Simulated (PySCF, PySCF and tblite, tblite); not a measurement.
# C₆H₁₄Si: a path driven as ring inversion, and NMR exchange, part 2 of 2

PySCF and tblite. Atoms count from 0. Earlier steps stand in the parts before.

### Step 10. Shieldings, saddle of leg 2: BP86/pcSseg-1 in methanol

The job: settings as JSON, then the geometry in Å.

```
{"job": {"kind": "nmr", "xc": "BP86", "basis": "pcSseg-1", "solvent": "methanol", "pop": false}, "charge": 0, "multiplicity": 1}
Si    -2.255862    -0.178437     1.115990
C     -1.061885    -0.114963    -0.375924
C     -0.350263     1.260200    -0.428800
C      1.192786     1.320284    -0.523912
C      1.951018    -0.002873    -0.369597
C      1.145928    -1.024140     0.418187
C     -0.117993    -1.321965    -0.371060
H     -3.007786    -1.434394     1.076609
H     -1.502249    -0.094623     2.368849
H     -3.176373     0.957828     1.037129
H     -1.674454    -0.204769    -1.280053
H     -0.761218     1.819537    -1.271508
H     -0.632957     1.823117     0.464546
H      1.541035     2.005444     0.251797
H      1.474270     1.766066    -1.480044
H      2.163358    -0.426084    -1.354797
H      2.911103     0.187534     0.114672
H      0.891598    -0.631860     1.404248
H      1.733034    -1.935193     0.553920
H     -0.634543    -2.190843     0.044396
H      0.171453    -1.579867    -1.394647
```

The log of the run:

```text
coarse grid: 16824 points
cycle   1  E = -526.3552440618  dE =  3.494e-01  |g| = 6.162e-01  |ddm| = 4.038e+00
cycle   2  E = -526.1723402951  dE =  1.829e-01  |g| = 1.037e+00  |ddm| = 1.651e+00
cycle   3  E = -526.4621439547  dE = -2.898e-01  |g| = 9.403e-02  |ddm| = 1.150e+00
cycle   4  E = -526.4641532804  dE = -2.009e-03  |g| = 2.709e-02  |ddm| = 1.309e-01
cycle   5  E = -526.4642968380  dE = -1.436e-04  |g| = 1.304e-02  |ddm| = 3.475e-02
cycle   6  E = -526.4643389788  dE = -4.214e-05  |g| = 1.184e-03  |ddm| = 1.323e-02
cycle   7  E = -526.4643392977  dE = -3.188e-07  |g| = 3.209e-04  |ddm| = 1.765e-03
final grid: 154384 points
cycle   8  E = -526.5231183158  dE = -8.307e-05  |g| = 6.659e-03  |ddm| = 4.433e-02
cycle   9  E = -526.5230964174  dE =  2.190e-05  |g| = 1.119e-02  |ddm| = 1.644e-02
cycle  10  E = -526.5231296258  dE = -3.321e-05  |g| = 6.795e-04  |ddm| = 1.081e-02
cycle  11  E = -526.5231296881  dE = -6.226e-08  |g| = 2.999e-04  |ddm| = 9.271e-04
cycle  12  E = -526.5231297098  dE = -2.174e-08  |g| = 6.802e-05  |ddm| = 3.211e-04
cycle  13  E = -526.5231297171  dE = -7.330e-09  |g| = 8.472e-06  |ddm| = 8.471e-05
cycle  14  E = -526.5231297171  dE = -1.955e-11  |g| = 4.030e-06  |ddm| = 1.599e-05
converged SCF energy = -526.5231297171

GIAO shielding tensors (ppm)
atom      isotropic    diamagn.    paramagn.     s11        s22        s33       span
  0 Si     399.948     881.150    -481.202    350.867    386.674    462.301    111.434
  1 C      166.062     247.448     -81.386    150.065    171.899    176.221     26.156
  2 C      163.037     245.856     -82.819    148.364    166.372    174.377     26.013
  3 C      160.635     244.669     -84.035    142.455    168.912    170.537     28.082
  4 C      153.410     247.525     -94.114    143.243    154.737    162.251     19.009
  5 C      156.609     248.360     -91.751    153.309    154.595    161.923      8.613
  6 C      150.208     247.610     -97.402    139.037    154.134    157.455     18.418
  7 H       28.019      29.657      -1.638     24.520     25.619     33.917      9.397
  8 H       27.899      29.959      -2.060     24.254     27.597     31.846      7.592
  9 H       28.041      29.557      -1.517     24.475     26.109     33.538      9.063
 10 H       29.726      31.331      -1.605     25.873     27.455     35.851      9.978
 11 H       29.662      30.566      -0.904     23.717     29.169     36.100     12.383
 12 H       30.191      31.756      -1.565     23.832     31.756     34.984     11.152
 13 H       29.750      29.818      -0.068     23.977     29.214     36.061     12.084
 14 H       29.737      29.286       0.451     24.270     28.650     36.291     12.021
 15 H       30.297      30.690      -0.393     26.131     28.645     36.117      9.986
 16 H       29.801      29.243       0.558     25.215     27.749     36.440     11.225
 17 H       30.481      32.076      -1.595     26.703     29.725     35.015      8.311
 18 H       30.123      29.990       0.132     25.217     27.968     37.183     11.966
 19 H       29.831      31.621      -1.790     25.102     29.129     35.263     10.161
 20 H       30.001      31.627      -1.626     25.905     28.212     35.885      9.980
```

Run time: 49 s. Hardware: 1 thread of Intel Xeon Platinum 8175M at 2.50GHz, shared host; peak memory 0.85 GiB.

Key values: HOMO -6.41 eV, LUMO 0.03 eV; dipole 1.04 D.

Orbitals, density, ELF and potential are computed afterwards from the orbital file.

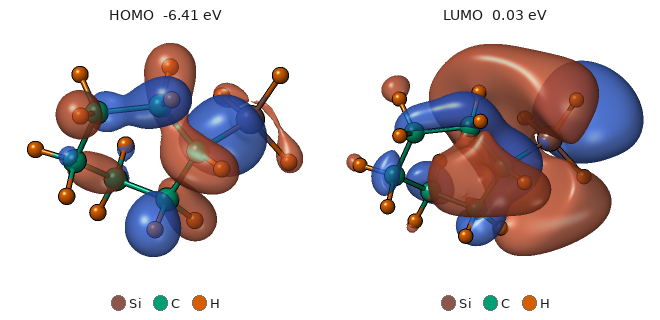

BP86/pcSseg-1 orbitals near the gap, drawn at the value that encloses 70 % of each; the two colours are the two signs.

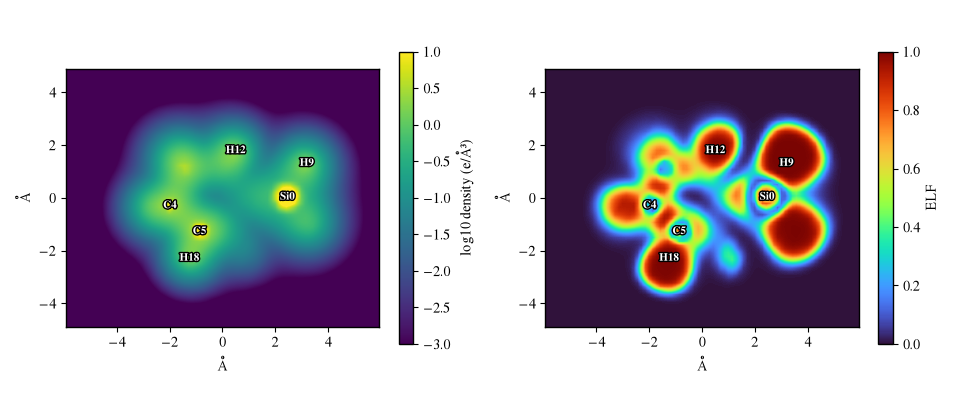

Density (left) and ELF (right) in a plane through or near 6 of the atoms.

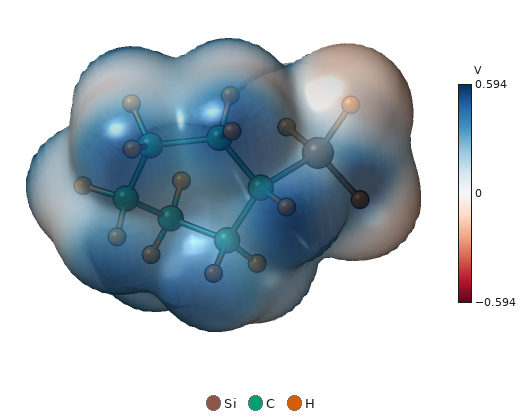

The potential that a unit positive charge feels on the 0.002 e/bohr³ surface, from -0.18 to 0.59 V.

### Step 11. Shieldings, end: BP86/pcSseg-1 in methanol

The job: settings as JSON, then the geometry in Å.

```
{"job": {"kind": "nmr", "xc": "BP86", "basis": "pcSseg-1", "solvent": "methanol", "pop": false}, "charge": 0, "multiplicity": 1}
Si    -1.894723     0.059749     1.319996
C     -1.107076    -0.126733    -0.409755
C     -0.357116     1.121074    -0.879047
C      0.940764     1.321308    -0.104703
C      1.836951     0.094093    -0.236785
C      1.106202    -1.157290     0.239414
C     -0.192139    -1.345946    -0.537123
H     -2.642072    -1.167557     1.606610
H     -0.935268     0.277789     2.404646
H     -2.807232     1.205276     1.277482
H     -1.946807    -0.278900    -1.101880
H     -0.117743     1.017652    -1.942790
H     -0.993256     2.002966    -0.769831
H      0.714321     1.495391     0.948932
H      1.463220     2.203382    -0.483429
H      2.122692    -0.032341    -1.284402
H      2.751986     0.235653     0.342888
H      0.884705    -1.066950     1.304609
H      1.746215    -2.032985     0.105229
H     -0.709367    -2.240659    -0.181652
H      0.050945    -1.504441    -1.593284
```

The log of the run:

```text
coarse grid: 16824 points
cycle   1  E = -526.3671895567  dE =  3.706e-01  |g| = 6.267e-01  |ddm| = 4.029e+00
cycle   2  E = -526.1672928086  dE =  1.999e-01  |g| = 1.077e+00  |ddm| = 1.642e+00
cycle   3  E = -526.4768673341  dE = -3.096e-01  |g| = 9.814e-02  |ddm| = 1.150e+00
cycle   4  E = -526.4790473710  dE = -2.180e-03  |g| = 2.622e-02  |ddm| = 1.346e-01
cycle   5  E = -526.4791757237  dE = -1.284e-04  |g| = 1.350e-02  |ddm| = 3.434e-02
cycle   6  E = -526.4792207026  dE = -4.498e-05  |g| = 1.285e-03  |ddm| = 1.325e-02
cycle   7  E = -526.4792212390  dE = -5.364e-07  |g| = 3.439e-04  |ddm| = 2.264e-03
final grid: 154384 points
cycle   8  E = -526.5396397668  dE = -1.064e-04  |g| = 6.220e-03  |ddm| = 5.219e-02
cycle   9  E = -526.5396223365  dE =  1.743e-05  |g| = 1.009e-02  |ddm| = 1.455e-02
cycle  10  E = -526.5396494933  dE = -2.716e-05  |g| = 9.740e-04  |ddm| = 9.693e-03
cycle  11  E = -526.5396496878  dE = -1.945e-07  |g| = 2.690e-04  |ddm| = 1.323e-03
cycle  12  E = -526.5396497035  dE = -1.572e-08  |g| = 9.893e-05  |ddm| = 3.130e-04
cycle  13  E = -526.5396497060  dE = -2.450e-09  |g| = 8.752e-06  |ddm| = 1.029e-04
cycle  14  E = -526.5396497060  dE = -1.569e-11  |g| = 3.368e-06  |ddm| = 1.349e-05
converged SCF energy = -526.5396497060

GIAO shielding tensors (ppm)
atom      isotropic    diamagn.    paramagn.     s11        s22        s33       span
  0 Si     407.624     881.137    -473.513    363.903    396.595    462.374     98.470
  1 C      155.675     249.401     -93.726    154.166    154.504    158.354      4.188
  2 C      147.492     247.817    -100.325    142.156    146.196    154.124     11.968
  3 C      153.539     248.429     -94.890    147.975    155.800    156.841      8.866
  4 C      149.218     247.904     -98.686    143.429    151.074    153.152      9.722
  5 C      153.521     248.440     -94.919    147.957    155.800    156.805      8.848
  6 C      147.436     247.827    -100.391    142.048    146.130    154.129     12.082
  7 H       28.037      29.715      -1.679     24.706     25.877     33.527      8.821
  8 H       27.303      29.965      -2.662     23.638     27.140     31.130      7.492
  9 H       28.035      29.710      -1.675     24.706     25.869     33.530      8.824
 10 H       29.782      31.065      -1.283     26.520     26.829     35.997      9.477
 11 H       29.867      31.350      -1.484     25.899     28.080     35.620      9.721
 12 H       29.693      31.081      -1.387     25.456     28.172     35.451      9.995
 13 H       30.038      31.861      -1.823     26.638     29.132     34.344      7.706
 14 H       29.991      29.676       0.316     25.270     27.901     36.803     11.533
 15 H       30.340      30.730      -0.390     26.762     28.312     35.947      9.185
 16 H       29.774      29.444       0.330     25.368     27.674     36.279     10.911
 17 H       30.040      31.871      -1.831     26.640     29.139     34.340      7.699
 18 H       29.991      29.692       0.298     25.269     27.901     36.802     11.533
 19 H       29.692      31.100      -1.408     25.461     28.169     35.446      9.986
 20 H       29.865      31.359      -1.494     25.902     28.075     35.618      9.716
```

It took 36 s on 1 thread of Intel Xeon Platinum 8175M at 2.50GHz, shared host; peak memory 0.84 GiB.

In short: HOMO -6.79 eV, LUMO 0.20 eV; dipole 1.03 D.

### Step 12. Single-point energy, saddle of leg 1: BP86/pcSseg-1 in methanol

The job: settings as JSON, then the geometry in Å.

```
{"job": {"kind": "sp", "xc": "BP86", "basis": "pcSseg-1", "solvent": "methanol", "pop": false}, "charge": 0, "multiplicity": 1}
Si    -2.589056    -0.091306     0.805599
C     -0.985277    -0.041172    -0.225906
C     -0.199977     1.243738     0.013835
C      1.052114     1.220270    -0.851217
C      2.038931     0.212997    -0.275541
C      1.406474    -1.135400     0.125798
C     -0.127356    -1.302192     0.004169
H     -3.310648    -1.332094     0.516325
H     -2.245311    -0.049388     2.228592
H     -3.424016     1.060775     0.461187
H     -1.266416    -0.022791    -1.286128
H     -0.823989     2.103655    -0.240168
H      0.083757     1.334407     1.064535
H      1.523389     2.205338    -0.885679
H      0.778359     0.945783    -1.872811
H      2.843417     0.042225    -0.993781
H      2.493463     0.662229     0.610805
H      1.682656    -1.331421     1.163376
H      1.868978    -1.927028    -0.466470
H     -0.461185    -1.803617     0.916322
H     -0.338306    -1.995007    -0.812842
```

The log of the run:

```text
coarse grid: 16824 points
cycle   1  E = -526.3546437167  dE =  3.448e-01  |g| = 6.178e-01  |ddm| = 4.050e+00
cycle   2  E = -526.1679809459  dE =  1.867e-01  |g| = 1.043e+00  |ddm| = 1.675e+00
cycle   3  E = -526.4623437715  dE = -2.944e-01  |g| = 9.256e-02  |ddm| = 1.172e+00
cycle   4  E = -526.4643174312  dE = -1.974e-03  |g| = 2.681e-02  |ddm| = 1.283e-01
cycle   5  E = -526.4644585539  dE = -1.411e-04  |g| = 1.297e-02  |ddm| = 3.333e-02
cycle   6  E = -526.4644985102  dE = -3.996e-05  |g| = 1.534e-03  |ddm| = 1.323e-02
cycle   7  E = -526.4644991462  dE = -6.359e-07  |g| = 3.814e-04  |ddm| = 2.205e-03
final grid: 154384 points
cycle   8  E = -526.5247616895  dE = -7.737e-05  |g| = 5.948e-03  |ddm| = 4.488e-02
cycle   9  E = -526.5247454168  dE =  1.627e-05  |g| = 9.685e-03  |ddm| = 1.469e-02
cycle  10  E = -526.5247705407  dE = -2.512e-05  |g| = 7.448e-04  |ddm| = 9.439e-03
cycle  11  E = -526.5247706398  dE = -9.909e-08  |g| = 2.565e-04  |ddm| = 9.942e-04
cycle  12  E = -526.5247706582  dE = -1.833e-08  |g| = 8.094e-05  |ddm| = 2.886e-04
cycle  13  E = -526.5247706598  dE = -1.622e-09  |g| = 1.249e-05  |ddm| = 9.755e-05
cycle  14  E = -526.5247706598  dE = -4.491e-11  |g| = 3.200e-06  |ddm| = 2.164e-05
converged SCF energy = -526.5247706598
```

Wall time 20 s (1 thread of Intel Xeon Platinum 8175M at 2.50GHz, shared host); peak memory 0.7 GiB.

In short: HOMO -6.36 eV, LUMO 0.07 eV; dipole 1.04 D.

Single-point energy, minimum 1: BP86/pcSseg-1 in methanol:

The job: settings as JSON, then the geometry in Å.

```
{"job": {"kind": "sp", "xc": "BP86", "basis": "pcSseg-1", "solvent": "methanol", "pop": false}, "charge": 0, "multiplicity": 1}
Si    -2.344320    -0.206522     1.055904
C     -1.049373    -0.029452    -0.333004
C     -0.243837     1.268904    -0.171915
C      1.098460     1.164767    -0.887545
C      1.986871     0.124237    -0.194977
C      1.146843    -1.000424     0.422783
C     -0.106494    -1.243518    -0.408084
H     -3.200934    -1.359111     0.769065
H     -1.671208    -0.410086     2.341076
H     -3.149105     1.014540     1.123279
H     -1.582467     0.027816    -1.289133
H     -0.821116     2.105956    -0.569936
H     -0.057375     1.479440     0.883955
H      1.600115     2.134641    -0.895402
H      0.923975     0.879556    -1.927261
H      2.686871    -0.292365    -0.922231
H      2.577667     0.603717     0.588161
H      0.849403    -0.733619     1.438600
H      1.741899    -1.913874     0.485921
H     -0.617244    -2.143485    -0.057459
H      0.192869    -1.428129    -1.443167
```

The log of the run:

```text
coarse grid: 16824 points
cycle   1  E = -526.3618227520  dE =  3.591e-01  |g| = 6.227e-01  |ddm| = 4.071e+00
cycle   2  E = -526.1604554465  dE =  2.014e-01  |g| = 1.077e+00  |ddm| = 1.678e+00
cycle   3  E = -526.4703977967  dE = -3.099e-01  |g| = 9.553e-02  |ddm| = 1.186e+00
cycle   4  E = -526.4724634005  dE = -2.066e-03  |g| = 2.622e-02  |ddm| = 1.316e-01
cycle   5  E = -526.4725918851  dE = -1.285e-04  |g| = 1.349e-02  |ddm| = 3.333e-02
cycle   6  E = -526.4726359366  dE = -4.405e-05  |g| = 1.340e-03  |ddm| = 1.333e-02
cycle   7  E = -526.4726364581  dE = -5.216e-07  |g| = 3.797e-04  |ddm| = 1.916e-03
final grid: 154384 points
cycle   8  E = -526.5320681046  dE = -7.966e-05  |g| = 6.086e-03  |ddm| = 4.582e-02
cycle   9  E = -526.5320492112  dE =  1.889e-05  |g| = 1.023e-02  |ddm| = 1.499e-02
cycle  10  E = -526.5320771593  dE = -2.795e-05  |g| = 7.864e-04  |ddm| = 9.970e-03
cycle  11  E = -526.5320772599  dE = -1.006e-07  |g| = 2.578e-04  |ddm| = 1.018e-03
cycle  12  E = -526.5320772806  dE = -2.066e-08  |g| = 8.237e-05  |ddm| = 2.830e-04
cycle  13  E = -526.5320772766  dE =  3.961e-09  |g| = 8.702e-06  |ddm| = 9.345e-05
cycle  14  E = -526.5320772766  dE = -2.092e-11  |g| = 3.674e-06  |ddm| = 1.766e-05
converged SCF energy = -526.5320772766
```

It took 22 s on 1 thread of Intel Xeon Platinum 8175M at 2.50GHz, shared host; peak memory 0.72 GiB.

Key values: HOMO -6.48 eV, LUMO 0.14 eV; dipole 1.04 D.

### Step 13. Barriers, rates and exchange

The job: settings as JSON, then the geometry in Å.

```
{"job": {"smiles": "[SiH3]C1CCCCC1", "charge": 0, "mult": 1, "motion": "ring", "what": "6-membered ring", "atoms": [1, 2, 3, 4, 5, 6], "ring": [1, 2, 3, 4, 5, 6], "study": "path", "level": {"kind": "nmr", "xc": "BP86", "basis": "pcSseg-1", "solvent": "methanol"}, "fields": [200, 360, 900], "first": 4, "seed": 43, "kind": "path"}, "charge": 0, "multiplicity": 1}
Si    -2.642203    -0.119715     0.664231
C     -0.924899    -0.110462    -0.163654
C     -0.235514     1.247201    -0.025670
C      1.119890     1.249398    -0.728415
C      2.016642     0.152954    -0.162422
C      1.339660    -1.207104    -0.298840
C     -0.016270    -1.201807     0.402803
H     -3.264883    -1.430777     0.470388
H     -2.496962     0.143863     2.097617
H     -3.476206     0.920799     0.059366
H     -1.051177    -0.309259    -1.235288
H     -0.867864     2.032165    -0.447704
H     -0.089409     1.474150     1.033661
H      1.600418     2.223370    -0.607706
H      0.972902     1.079896    -1.798294
H      2.975986     0.147390    -0.685039
H      2.212421     0.355054     0.893607
H      1.976942    -1.985370     0.128102
H      1.197620    -1.435686    -1.358326
H      0.134922    -1.029555     1.471663
H     -0.490935    -2.179562     0.289448
```

The log of the run:

```text
stationary points (kcal/mol above the start)
  n  kind          group   xTB      DFT    lowest mode
  0  minimum      Cs       0.00     0.00     110.4
  1  saddle       C1      11.39    11.47    -219.7
  2  intermediate C1       5.42     6.17      79.4
  3  saddle       C1      11.89    12.04    -202.6
  4  minimum      Cs       0.38     0.84      84.2

GFN2-xTB energies: T/K, barrier G, reaction G (kcal/mol), k forward, k back (1/s)
 150.00    11.84     0.52   3.06e-05   0.000174
 200.00    11.87     0.55      0.739       2.93
 250.00    11.92     0.58        311   1.01e+03
 298.15    12.00     0.62   1.53e+04   4.37e+04
 350.00    12.10     0.67   3.02e+05   7.93e+05
 400.00    12.22     0.72   2.57e+06   6.34e+06
 500.00    12.50     0.82   5.06e+07   1.16e+08

BP86/pcSseg-1 + D3(BJ), IEF-PCM methanol energies: T/K, barrier G, reaction G (kcal/mol), k forward, k back (1/s)
 150.00    11.99     0.98   1.89e-05   0.000507
 200.00    12.02     1.01       0.52       6.57
 250.00    12.07     1.04        236   1.93e+03
 298.15    12.15     1.08   1.21e+04   7.57e+04
 350.00    12.25     1.13   2.49e+05   1.27e+06
 400.00    12.37     1.18   2.17e+06   9.58e+06
 500.00    12.65     1.28   4.43e+07   1.61e+08
```

Barriers by level (kcal/mol; entropies in cal/(mol K)). Zero-point and thermal terms come from xTB in every row. ΔG‡ leaves symmetry out; the rate counts equivalent paths (a factor of 2) and all 2 saddles; effective ΔG‡, where given, is the barrier that would give that rate by Eyring's equation alone:

```
                                   level    ΔE‡  with zero-point    ΔH‡   ΔS‡  ΔG‡ (298 K)  ΔE of reaction  k at 298 K (1/s)  effective ΔG‡
                                GFN2-xTB  11.89            11.89  11.63  -1.2        12.00            0.38           1.5e+04          11.75
BP86/pcSseg-1 + D3(BJ), IEF-PCM methanol  12.04            12.04  11.78  -1.2        12.15            0.84           1.2e+04          11.88
```

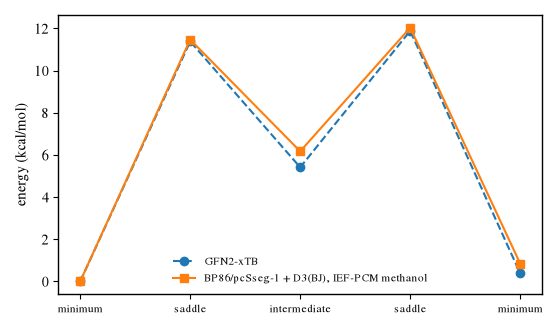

The xTB stationary points, at both levels.

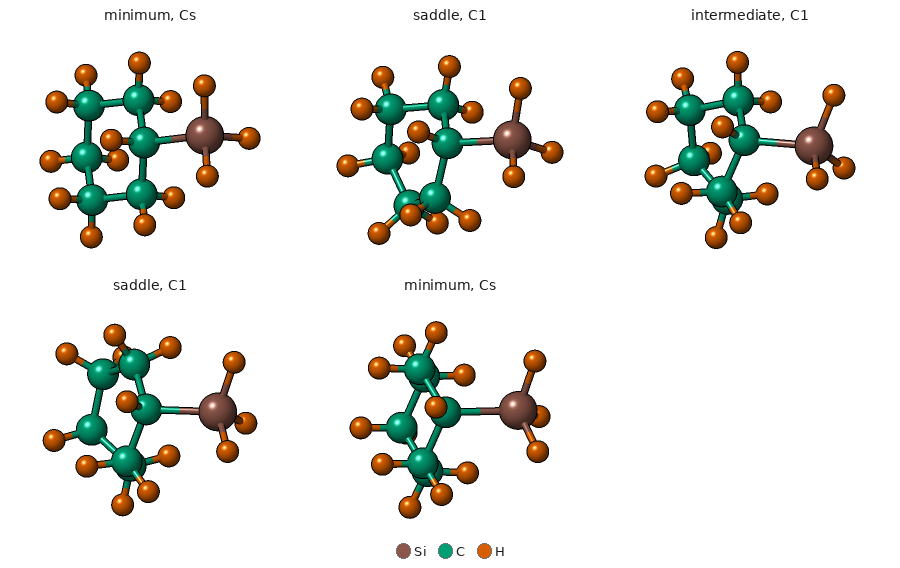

The stationary points in order.

Sites that the driver pairs across this motion, and where their lines would merge (no couplings; faster rotations, inversion at nitrogen or exchange between molecules can average them sooner):

```
  nucleus                  sites: shielding (ppm)  proton frequency (MHz)  spread (Hz)  coalescence (K)  lines at 298 K
$^{29}$Si            Si0: 397.8; Si0 (end): 407.6                     900         1765              258               –
 $^{13}$C      C3, C5: 148.4; C3, C5 (end): 153.5                     900         1172              253               –
  $^{1}$H            H10: 30.55; H10 (end): 29.78                     900          694              247               –
  $^{1}$H  H12, H19: 30.45; H12, H19 (end): 29.69                     900          686              247               –
  $^{1}$H            H16: 30.32; H16 (end): 29.77                     900          494              244               –
  $^{1}$H            H15: 29.82; H15 (end): 30.34                     900          471              243               –
 $^{13}$C              C1: 153.9; C1 (end): 155.7                     900          399              241               –
  $^{1}$H  H14, H18: 30.29; H14, H18 (end): 29.99                     900          273              238               –
```

Rows that set an atom against itself at the end compare its shielding in the two forms.

### Step 14. Outcome

What follows sums up all 2 parts.

| quantity | value |
| --- | --- |
| barrier (BP86/pcSseg-1 + D3(BJ), IEF-PCM methanol) | ΔE‡ 12.0, ΔG‡(298 K) 12.2 kcal/mol |
| barrier (GFN2-xTB) | ΔE‡ 11.9 kcal/mol |
| rate at 298 K | 1.2e+04 s⁻¹ |
| end of the path | 0.8 kcal/mol from the start |

In words: DFT puts the top 12.0 kcal/mol above the start (xTB: 11.9); the rate from the DFT barrier is 1.2e+04 s⁻¹ at 298 K. An error of 1.4 kcal/mol changes that rate tenfold.
